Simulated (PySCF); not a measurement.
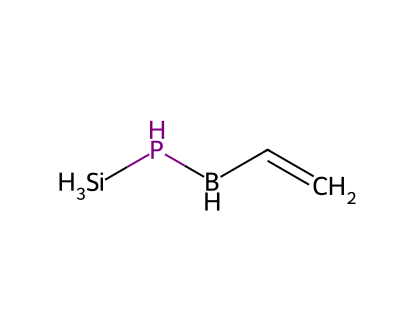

Question: Transcribe the drawing into SMILES.

Answer: C=CBP[SiH3]

Question: What is the molecular formula?

Answer: C2H8BPSi.

Question: An optimisation with PBE0-D3(BJ)/def2-SVP gave a structure of which point group?

Answer: C1. Other conformers may differ.

More results for the same structure follow; atom numbers are the same in all pictures, views and colours differ. The geometry was computed by an optimisation with PBE0-D3(BJ)/def2-SVP. No frequency run is at hand to confirm it as a minimum.

### Dipole moment

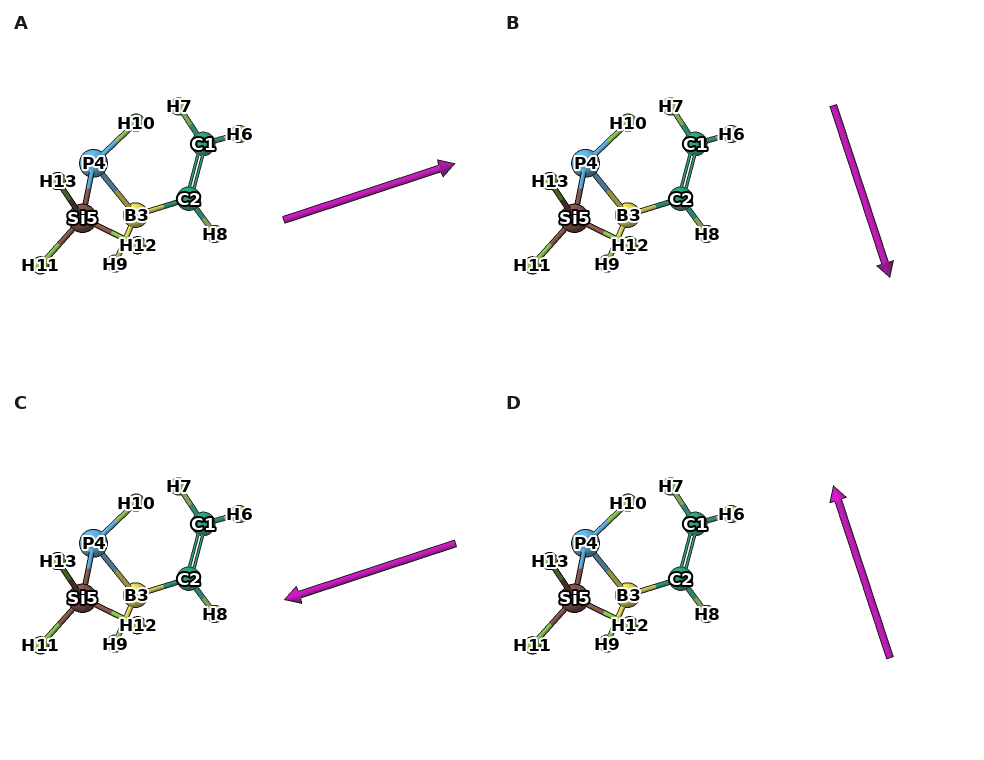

The same molecule four times, each with an arrow. No frequency run is at hand to confirm it as a minimum. Level of theory: PBE0/def2-SVP, gas phase (PySCF 2.14.0).

Question: Which arrow points along the dipole moment, from the negative to the positive end?

Answer: A. The dipole moment is 1.36 D; it points from the side of H11 to the side of H6 (the outermost atoms at the two ends).

### Charges

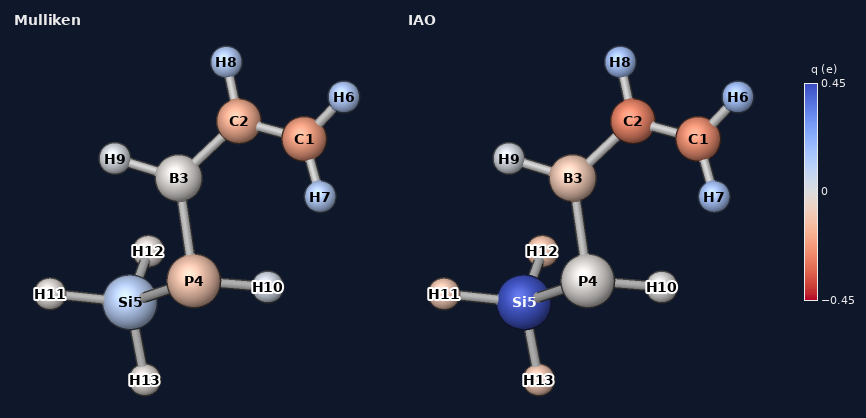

Atomic charges of one calculation by 2 schemes, on one colour scale. No frequency run is at hand to confirm it as a minimum. Computed with PBE0/cc-pVTZ (PySCF 2.14.0).

Question: Which scheme gives the most polar picture (largest mean size of the charges)?

Answer: The IAO charges are the largest in size here.

Question: On which atom do the schemes disagree most?

Answer: On Si5 (from 0.11 to 0.43 e).

List the charges (e), one line for each set of equivalent atoms.

| atom | Mulliken | IAO |
| --- | --- | --- |
| C1 | −0.21 | −0.24 |
| C2 | −0.17 | −0.26 |
| B3 | −0.01 | −0.09 |
| P4 | −0.11 | −0.01 |
| Si5 | 0.11 | 0.43 |
| H6 | 0.13 | 0.16 |
| H7 | 0.12 | 0.15 |
| H8 | 0.12 | 0.15 |
| H9 | 0.02 | 0.02 |
| H10 | 0.03 | 0.00 |
| H11 | −0.01 | −0.10 |
| H12 | −0.02 | −0.11 |
| H13 | −0.02 | −0.10 |

### NMR shielding

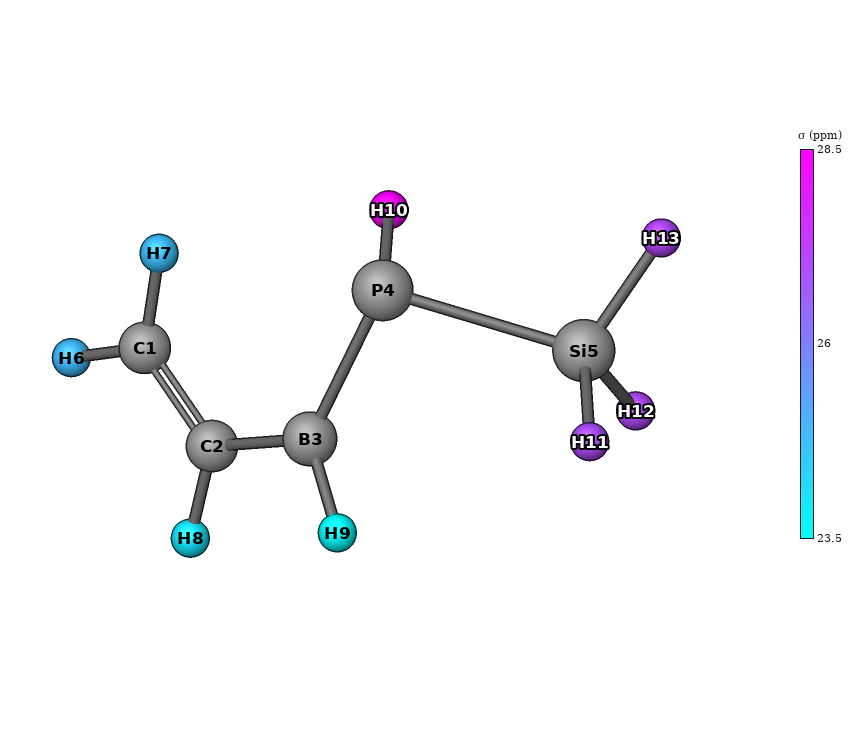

Atoms are coloured by their isotropic NMR shieldings (H only, the others grey). No frequency run is at hand to confirm it as a minimum. Method: GIAO PBE0/cc-pVDZ NMR shielding, non-relativistic, gas phase (PySCF 2.14.0).

List the isotropic NMR shieldings of the H atoms.

```
atom  σ (ppm)
  H6    24.78
  H7    24.69
  H8    23.97
  H9    23.53
 H10    28.45
 H11    26.97
 H12    27.06
 H13    27.10
```

### Quadrupole coupling

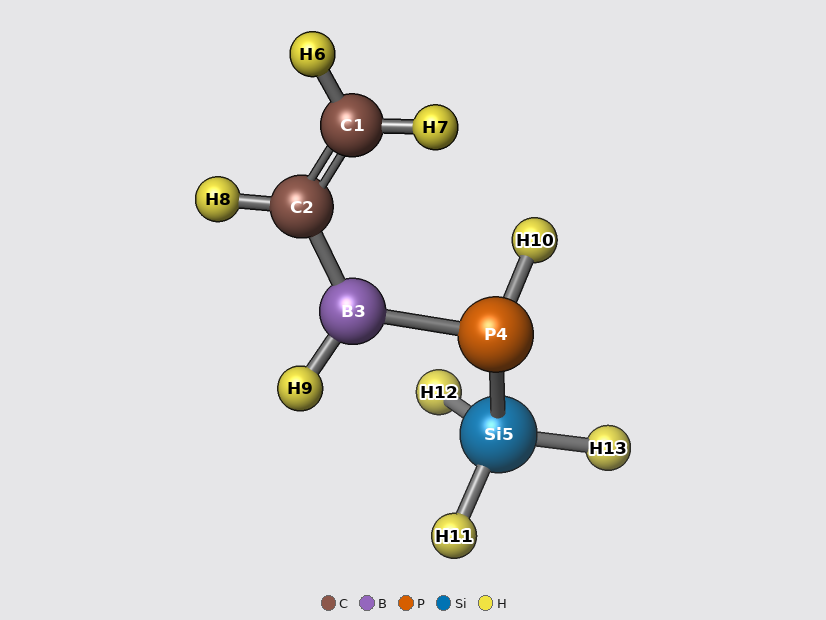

No frequency run is at hand to confirm it as a minimum. Electric field gradients from the ground-state density, PBE0/def2-TZVP (PySCF 2.14.0), non-relativistic apart from any core potentials.

Give the largest field-gradient component, the quadrupole coupling constant and the asymmetry for 11B at B3 (Q = 40.59 mb), 2H at H6 (Q = 2.86 mb), 2H at H7 (Q = 2.86 mb).

```json
{"atom": "B3", "V_zz (a.u.)": "0.491", "e²qQ/h (MHz)": "4.68", "η": "0.22"}
{"atom": "H6", "V_zz (a.u.)": "0.289", "e²qQ/h (MHz)": "0.194", "η": "0.02"}
{"atom": "H7", "V_zz (a.u.)": "0.287", "e²qQ/h (MHz)": "0.193", "η": "0.02"}
```

Mulliken values depend strongly on the basis set and can even reverse the polarity of a bond.

Wall times with 13 atoms in the input: PBE0/def2-SVP NMR shielding, 18 s; PBE0/cc-pVDZ NMR shielding, 19 s; PBE0-D3(BJ)/def2-SVP geometry optimisation, 52 s; PBE0/def2-TZVP NMR shielding, 54 s; PBE0/cc-pVTZ NMR shielding, 76 s. They ran on one thread of Arm Neoverse N1. This isn't a like-for-like benchmark. The hosts were shared, so the times are rough.
